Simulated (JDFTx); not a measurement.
# Solvation calculation of NaF

NaF (2 atoms in the cell), computed with Kohn-Sham DFT of a periodic cell, BLYP, PseudoDojo-SR-PBE-0.5-standard, no spin polarisation (JDFTx 1.7.0 (patched build)).

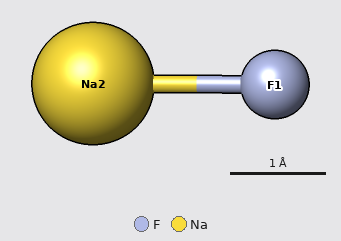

*The structure (ball-and-stick view of the molecule without its box, seen on its broad side; atoms are numbered from 1 in the order of the input). An atom can appear more than once, as a periodic image.*

## Input file
```
lattice \
   20.7869873709     0.0000000000     0.0000000000 \
    0.0000000000    18.8972612463     0.0000000000 \
    0.0000000000     0.0000000000    18.8972612463
coords-type Cartesian
ion F      8.8706579068     9.9989188706     8.7107870578 1
ion Na    11.9654624189     8.9777108729    10.3149755650 1

ion-species pseudo/F.upf
ion-species pseudo/Na.upf
elec-cutoff 44
elec-ex-corr gga-x-b88 gga-c-lyp
kpoint-folding 1 1 1
elec-n-bands 8
electronic-minimize nIterations 100 energyDiffThreshold 1e-06
fluid LinearPCM
pcm-variant SCCS_g09
fluid-solvent H2O
fluid-minimize nIterations 200 knormThreshold 1e-10
initial-state vacuum.$VAR
core-overlap-check none
forces-output-coords Cartesian

dump-name fluid.$VAR
dump End Ecomponents EigStats BandEigs Kpoints Forces ElecDensity Dtot KEdensity
```

Run on 1 thread of Arm Neoverse V2, 24 GiB of memory available, shared host.

Command:
```bash
jdftx -c 1 -i fluid.in -o fluid.out
```

## Output
```
*************** JDFTx 1.7.0 (patched build) ***************

Input parsed successfully to the following command list (including defaults):
[... the input with its defaults ...]

---------- Setting up symmetries ----------

Found 16 point-group symmetries of the bravais lattice
Found 1 space-group symmetries with basis
Applied RMS atom displacement 0 bohrs to make symmetries exact.

---------- Initializing the Grid ----------
R =
[       20.787            0            0  ]
[            0      18.8973            0  ]
[            0            0      18.8973  ]
unit cell volume = 7423.17
G =
[   0.302265          0          0  ]
[          0   0.332492          0  ]
[          0          0   0.332492  ]
Minimum fftbox size, Smin = [  128  116  116  ]
Chosen fftbox size, S = [  128  120  120  ]

---------- Exchange Correlation functional ----------
Initialized LibXC exchange functional 'Becke 88'
Initialized LibXC correlation functional 'Lee, Yang & Parr'

---------- Setting up pseudopotentials ----------
Width of ionic core gaussian charges (only for fluid interactions / plotting) set to 0.267916

Reading pseudopotential file 'pseudo/F.upf':
  'F' pseudopotential, 'PBE' functional
  Generated using ONCVPSP code by D. R. Hamann
  7 valence electrons, 2 orbitals, 5 projectors, 832 radial grid points, with lMax = 2
    2S    l: 0   occupation:  2.0   eigenvalue: -1.098789
    2P    l: 1   occupation:  5.0   eigenvalue: -0.408344
  Core radius for overlap checks: 1.56 bohrs.

Reading pseudopotential file 'pseudo/Na.upf':
  'Na' pseudopotential, 'PBE' functional
  Generated using ONCVPSP code by D. R. Hamann
  9 valence electrons, 3 orbitals, 4 projectors, 1001 radial grid points, with lMax = 1
    2S    l: 0   occupation:  2.0   eigenvalue: -2.085640
    2P    l: 1   occupation:  6.0   eigenvalue: -1.053708
    3S    l: 0   occupation:  1.0   eigenvalue: -0.100838
  Core radius for overlap checks: 1.48 bohrs.

Initialized 2 species with 2 total atoms.

Folded 1 k-points by 1x1x1 to 1 k-points.

---------- Setting up k-points, bands, fillings ----------
No reducable k-points.
Computing the number of bands and number of electrons
Calculating initial fillings.
nElectrons:  16.000000   nBands: 8   nStates: 1

----- Setting up reduced wavefunction bases (one per k-point) -----
average nbasis = 103419.000 , ideal nbasis = 103481.401

---------- Setting up ewald sum ----------
Optimum gaussian width for ewald sums = 6.933218 bohr.
Real space sum over 1331 unit cells with max indices [  5  5  5  ]
Reciprocal space sum over 2197 terms with max indices [  6  6  6  ]

---------- Allocating electronic variables ----------
Reading eigenvalues from 'vacuum.eigenvals'.
Initializing wave functions:  reading from 'vacuum.wfns'
----- createFluidSolver() ----- (Fluid-side solver setup)
   Initializing fluid molecule 'H2O'
     Initializing site 'O'
       Electron density: proportional to exp(-r/0.36935)*erfc((r-0.51523)/0.36823) with norm 6.826
       Charge density: gaussian nuclear width 0.478731 with net site charge 0.826
       Polarizability: cuspless exponential with width 0.32 and norm 3.73
       Hard sphere radius: 2.57003 bohrs
       Positions in reference frame:
         [ +0.000000 +0.000000 +0.000000 ]
     Initializing site 'H'
       Electron density: proportional to exp(-r/0.34641)*erfc((r-0)/0.390882) with norm 0.587
       Charge density: gaussian nuclear width 0.377945 with net site charge -0.413
       Polarizability: cuspless exponential with width 0.39 and norm 3.3
       Positions in reference frame:
         [ +0.000000 -1.441945 +1.122523 ]
         [ +0.000000 +1.441945 +1.122523 ]
     Net charge: 0   dipole magnitude: 0.927204
     Initializing spherical shell mfKernel with radius 2.61727 Bohr
     deltaS corrections:
       site 'O': -7.54299
       site 'H': -6.83917

Correction to mu due to finite nuclear width = -0.000972093
   Cavity determined by rhoMin: 0.0001  rhoMax: 0.0015
   Effective cavity tension: 1.60576e-06 Eh/bohr^2 and pressure: 0 Eh/bohr^3 to account for cavitation and dispersion.

-------- Electronic minimization -----------
	Linear fluid (dielectric constant: 78.4) occupying 0.941294 of unit cell:	Completed after 20 iterations at
ElecMinimize: Iter:   0  Etot: -69.805170341763954  |grad|_K:  1.198e-04  alpha:  1.000e+00
	Linear fluid (dielectric constant: 78.4) occupying 0.947137 of unit cell:	Completed after 29 iterations at
	Linear fluid (dielectric constant: 78.4) occupying 0.943572 of unit cell:	Completed after 15 iterations at
ElecMinimize: Iter:   1  Etot: -69.810471718285342  |grad|_K:  1.090e-04  alpha:  4.264e-01  linmin: -1.352e-02
	Linear fluid (dielectric constant: 78.4) occupying 0.945882 of unit cell:	Completed after 15 iterations at
	Linear fluid (dielectric constant: 78.4) occupying 0.945950 of unit cell:	Completed after 2 iterations at
ElecMinimize: Iter:   2  Etot: -69.814877013561272  |grad|_K:  6.654e-05  alpha:  4.412e-01  linmin: -1.353e-02
	Linear fluid (dielectric constant: 78.4) occupying 0.946673 of unit cell:	Completed after 10 iterations at
	Linear fluid (dielectric constant: 78.4) occupying 0.946732 of unit cell:	Completed after 0 iterations at
ElecMinimize: Iter:   3  Etot: -69.816666198309008  |grad|_K:  5.548e-05  alpha:  4.813e-01  linmin: -1.128e-02
	Linear fluid (dielectric constant: 78.4) occupying 0.947121 of unit cell:	Completed after 12 iterations at
	Linear fluid (dielectric constant: 78.4) occupying 0.947056 of unit cell:	Completed after 3 iterations at
ElecMinimize: Iter:   4  Etot: -69.817689316887495  |grad|_K:  3.636e-05  alpha:  3.972e-01  linmin: -3.841e-03
	Linear fluid (dielectric constant: 78.4) occupying 0.946885 of unit cell:	Completed after 10 iterations at
	Linear fluid (dielectric constant: 78.4) occupying 0.946891 of unit cell:	Completed after 0 iterations at
ElecMinimize: Iter:   5  Etot: -69.818111196280640  |grad|_K:  2.626e-05  alpha:  3.837e-01  linmin:  1.075e-02
	Linear fluid (dielectric constant: 78.4) occupying 0.946840 of unit cell:	Completed after 5 iterations at
	Linear fluid (dielectric constant: 78.4) occupying 0.946832 of unit cell:	Completed after 0 iterations at
ElecMinimize: Iter:   6  Etot: -69.818354759841100  |grad|_K:  1.932e-05  alpha:  4.324e-01  linmin: -6.263e-03
	Linear fluid (dielectric constant: 78.4) occupying 0.946642 of unit cell:	Completed after 5 iterations at
	Linear fluid (dielectric constant: 78.4) occupying 0.946653 of unit cell:	Completed after 0 iterations at
ElecMinimize: Iter:   7  Etot: -69.818481224800507  |grad|_K:  1.463e-05  alpha:  4.075e-01  linmin: -1.493e-02
	Linear fluid (dielectric constant: 78.4) occupying 0.946593 of unit cell:	Completed after 2 iterations at
	Linear fluid (dielectric constant: 78.4) occupying 0.946588 of unit cell:	Completed after 0 iterations at
ElecMinimize: Iter:   8  Etot: -69.818560568182136  |grad|_K:  1.165e-05  alpha:  4.373e-01  linmin: -2.015e-02
	Linear fluid (dielectric constant: 78.4) occupying 0.946621 of unit cell:	Completed after 4 iterations at
	Linear fluid (dielectric constant: 78.4) occupying 0.946617 of unit cell:	Completed after 0 iterations at
ElecMinimize: Iter:   9  Etot: -69.818604556238199  |grad|_K:  8.563e-06  alpha:  3.839e-01  linmin: -1.345e-02
	Linear fluid (dielectric constant: 78.4) occupying 0.946568 of unit cell:	Completed after 1 iterations at
	Linear fluid (dielectric constant: 78.4) occupying 0.946568 of unit cell:	Completed after 0 iterations at
ElecMinimize: Iter:  10  Etot: -69.818628694825051  |grad|_K:  6.306e-06  alpha:  3.900e-01  linmin: -2.349e-02
	Linear fluid (dielectric constant: 78.4) occupying 0.946561 of unit cell:	Completed after 3 iterations at
	Linear fluid (dielectric constant: 78.4) occupying 0.946562 of unit cell:	Completed after 0 iterations at
ElecMinimize: Iter:  11  Etot: -69.818638405156946  |grad|_K:  4.900e-06  alpha:  3.127e-01  linmin: -5.848e-02
	Linear fluid (dielectric constant: 78.4) occupying 0.946559 of unit cell:	Completed after 0 iterations at
	Linear fluid (dielectric constant: 78.4) occupying 0.946558 of unit cell:	Completed after 1 iterations at
ElecMinimize: Iter:  12  Etot: -69.818645528487707  |grad|_K:  4.355e-06  alpha:  4.093e-01  linmin:  6.832e-02
	Linear fluid (dielectric constant: 78.4) occupying 0.946532 of unit cell:	Completed after 0 iterations at
	Linear fluid (dielectric constant: 78.4) occupying 0.946535 of unit cell:	Completed after 0 iterations at
ElecMinimize: Iter:  13  Etot: -69.818650582989093  |grad|_K:  3.462e-06  alpha:  3.682e-01  linmin:  1.953e-04
	Linear fluid (dielectric constant: 78.4) occupying 0.946510 of unit cell:	Completed after 2 iterations at
	Linear fluid (dielectric constant: 78.4) occupying 0.946521 of unit cell:	Completed after 0 iterations at
ElecMinimize: Iter:  14  Etot: -69.818651218986972  |grad|_K:  3.277e-06  alpha:  2.071e-01  linmin: -1.020e-01
	Linear fluid (dielectric constant: 78.4) occupying 0.946520 of unit cell:	Completed after 0 iterations at
	Linear fluid (dielectric constant: 78.4) occupying 0.946520 of unit cell:	Completed after 0 iterations at
ElecMinimize: Iter:  15  Etot: -69.818653670552891  |grad|_K:  2.563e-06  alpha:  2.293e-01  linmin:  1.621e-04
	Linear fluid (dielectric constant: 78.4) occupying 0.946521 of unit cell:	Completed after 0 iterations at
	Linear fluid (dielectric constant: 78.4) occupying 0.946520 of unit cell:	Completed after 0 iterations at
ElecMinimize: Iter:  16  Etot: -69.818654251055690  |grad|_K:  2.196e-06  alpha:  1.613e-01  linmin: -1.522e-01
	Linear fluid (dielectric constant: 78.4) occupying 0.946518 of unit cell:	Completed after 0 iterations at
	Linear fluid (dielectric constant: 78.4) occupying 0.946517 of unit cell:	Completed after 0 iterations at
ElecMinimize: Iter:  17  Etot: -69.818655639191405  |grad|_K:  1.892e-06  alpha:  2.692e-01  linmin:  9.327e-04
	Linear fluid (dielectric constant: 78.4) occupying 0.946513 of unit cell:	Completed after 1 iterations at
	Linear fluid (dielectric constant: 78.4) occupying 0.946516 of unit cell:	Completed after 0 iterations at
ElecMinimize: 	Step increased Etot by 3.238001e-07, reducing alpha to 9.352203e-03.
	Linear fluid (dielectric constant: 78.4) occupying 0.946517 of unit cell:	Completed after 0 iterations at
ElecMinimize: 	Step increased Etot by 9.408352e-07, reducing alpha to 9.352203e-04.
	Linear fluid (dielectric constant: 78.4) occupying 0.946517 of unit cell:	Completed after 0 iterations at
ElecMinimize: 	Step increased Etot by 9.619811e-07, reducing alpha to 9.352203e-05.
ElecMinimize: 	Step failed to reduce Etot after 3 attempts. Quitting step.
ElecMinimize: 	Undoing step.
	Linear fluid (dielectric constant: 78.4) occupying 0.946517 of unit cell:	Completed after 0 iterations at
ElecMinimize: 	Step failed: resetting search direction.
ElecMinimize: Iter:  18  Etot: -69.818654676970652  |grad|_K:  2.123e-06  alpha:  9.352e-05
	Linear fluid (dielectric constant: 78.4) occupying 0.946517 of unit cell:	Completed after 0 iterations at
	Linear fluid (dielectric constant: 78.4) occupying 0.946517 of unit cell:	Completed after 0 iterations at
ElecMinimize: Iter:  19  Etot: -69.818655808773769  |grad|_K:  1.457e-06  alpha:  3.034e-01  linmin:  4.710e-04
	Linear fluid (dielectric constant: 78.4) occupying 0.946518 of unit cell:	Completed after 0 iterations at
	Linear fluid (dielectric constant: 78.4) occupying 0.946517 of unit cell:	Completed after 0 iterations at
ElecMinimize: Iter:  20  Etot: -69.818655966011562  |grad|_K:  1.003e-06  alpha:  2.017e-01  linmin: -3.819e-01
	Linear fluid (dielectric constant: 78.4) occupying 0.946520 of unit cell:	Completed after 0 iterations at
	Linear fluid (dielectric constant: 78.4) occupying 0.946522 of unit cell:	Completed after 0 iterations at
ElecMinimize: Iter:  21  Etot: -69.818656345380234  |grad|_K:  1.191e-06  alpha:  3.289e-01  linmin: -2.674e-04
ElecMinimize: Converged (|Delta Etot|<1.000000e-06 for 2 iters).
Setting wave functions to eigenvectors of Hamiltonian
WARNING: the partial cores' own exchange and correlation, taken off the total, pulls at atoms by up to 1.6e-03 Eh/a0
   and adds 0.003 GPa to the pressure: cores overlap, or the grid is coarse for them. See exc-core.

# Ionic positions in cartesian coordinates:
ion F   8.870657906800000   9.998918870600001   8.710787057799999 1
ion Na  11.965462418900001   8.977710872899999  10.314975564999999 1

# Forces in Cartesian coordinates:
force F  -0.028864958554326   0.009018362611740  -0.013691952202921 1
force Na   0.027231054913379  -0.009054169622580   0.014250682011572 1

# Energy components:
   A_diel =       -0.0786466905740672
   Eewald =       -1.0208730172765990
       EH =       58.9611120009252829
     Eloc =     -142.5037030650443626
      Enl =      -17.4654532213778673
      Exc =      -12.4478490601279308
 Exc_core =        0.6219298299086966
       KE =       44.1148268781866335
-------------------------------------
     Etot =      -69.8186563453802336

IonicMinimize: Iter:   0  Etot: -69.818656345380234  |grad|_K:  1.883e-02
IonicMinimize: None of the convergence criteria satisfied after 0 iterations.

#--- Lowdin population analysis ---
# oxidation-state F -0.867
# oxidation-state Na +0.953

Dumping 'fluid.eigStats' ...
	eMin: -1.947844 at state 0 ( [ +0.000000 +0.000000 +0.000000 ] spin 0 )
	HOMO: -0.192917 at state 0 ( [ +0.000000 +0.000000 +0.000000 ] spin 0 )
	mu  : unavailable
	LUMO: unavailable
	eMax: -0.192917 at state 0 ( [ +0.000000 +0.000000 +0.000000 ] spin 0 )
	HOMO-LUMO gap: unavailable
	Optical gap  : unavailable
Done!
```

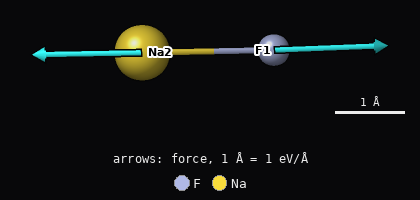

*Forces on the atoms as teal arrows (ball-and-stick view of the molecule without its box, seen at a tilt; atoms are numbered from 1 in the order of the input).*

The largest act on F1 (1.71 eV/Å); Na2 (1.65 eV/Å). The geometry is not a stationary point of this energy.

## Results in brief

- outcome: converged
- electrons treated: 16
- free energy: −1899.8624 eV
- largest force (length of the vector): 1.707 eV/Å
- wall time: 2.1 min
- peak memory: 0.66 GiB

## Remarks

Notes on the run: WARNING: the partial cores' own exchange and correlation, taken off the total, pulls at atoms by up to 1.6e-03 Eh/a0. Points of doubt noted for this run: forces on coarse density grid.
